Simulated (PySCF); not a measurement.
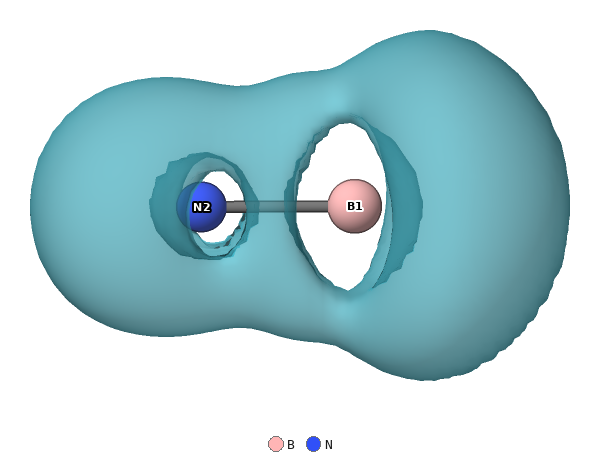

Figure. BN (triplet). Isosurface of the ELF at 0.75 (cyan), seen from one side. Core shells and regions of very low density are left out.

The calculation used PBE0/def2-TZVP, non-relativistic Hamiltonian with scalar-relativistic core potentials where named, at a bond length of 1.317 Å in PySCF 2.14.0.

Q: Where are the electrons localised?

A: At this value the surface marks out one joined region spread over several atoms (B, N), in which their bonds and any lone pairs are merged.

Values along some short contacts:
B–N (1.32 Å): the ELF peaks at about 0.90 between the atoms (a polar covalent bond).
